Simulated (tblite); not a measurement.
```xyz
30
charge 0, multiplicity 1
Al   -1.1187    2.5024   -1.2414
Al   -0.9264    0.8964   -3.1493
Al    0.4360    2.0767    1.3031
Al   -3.1288    0.2762   -1.3102
Al   -1.4815   -1.8898   -2.4109
Al   -0.1600   -1.2726    2.1336
Al    2.4477   -0.4484   -0.0534
Al    1.5085    1.3001   -1.6741
Al    0.8189    0.6784    3.4513
Al    2.8472    1.3753    1.7442
Al    0.9584   -1.3490   -2.5122
Al    2.4215   -1.2611    2.3631
Al   -1.9813    1.2411    1.1435
Al    0.0015   -2.6007   -0.0520
Al   -2.5797   -1.5076    0.3548
N    -1.3211   -2.4222    1.2374
N     1.6599    2.1804    2.8757
N     1.1396   -1.1106    3.6392
N    -3.3047    0.2125    0.5553
N     2.3169   -0.3534   -1.9099
N    -2.4246    1.5951   -2.2718
N     0.2376    2.2192   -2.5083
N     0.0304   -2.8242   -1.8141
N    -2.9743   -1.5796   -1.4971
N    -0.6309    0.5442    2.1872
N     3.6654   -0.2283    1.5121
N     1.3668   -1.7152    0.8141
N    -0.5111   -0.7812   -3.5650
N    -1.1141    2.7621    0.5284
N     1.7900    1.5008    0.1366
```

What structure does this define?

The molecule is Al₁₅N₁₅. This geometry has C3 symmetry. Coordination, clear cases only: 12 N trigonal pyramidal.

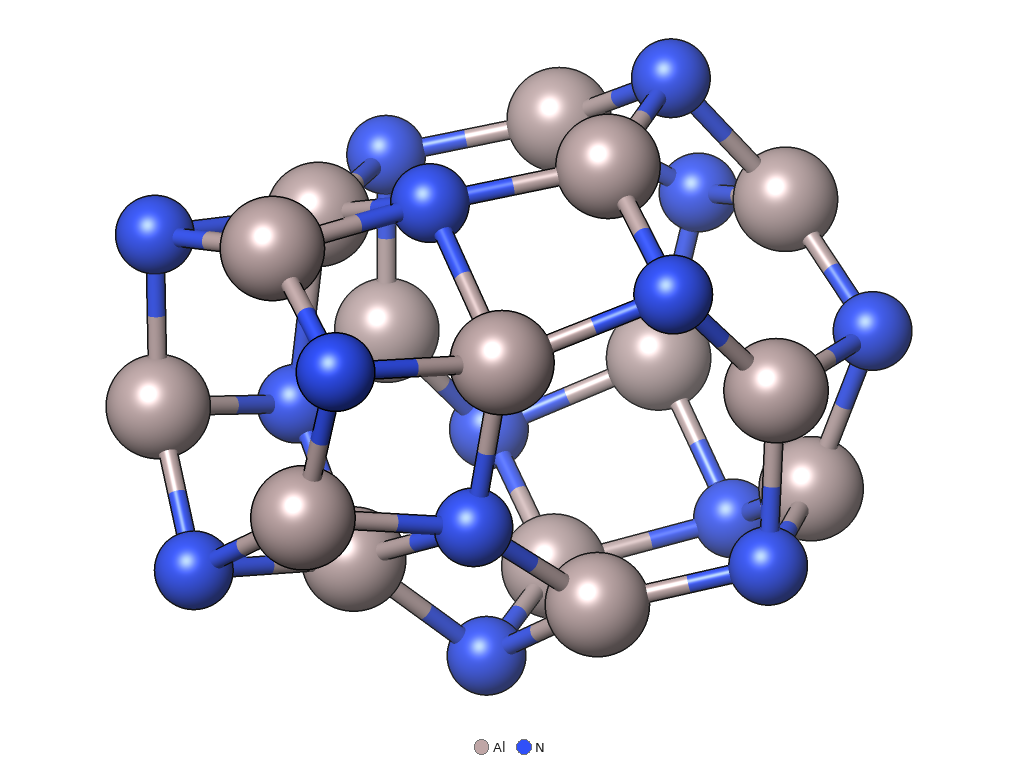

Simulated data, not a measurement (program: tblite).

Timing: the GFN2-xTB harmonic vibrations run behind this (30 atoms in its input) needed 12 s on 2 threads of Arm Neoverse V2, with a peak memory of 0.16 GiB. The host was shared with other jobs, which can slow a run.
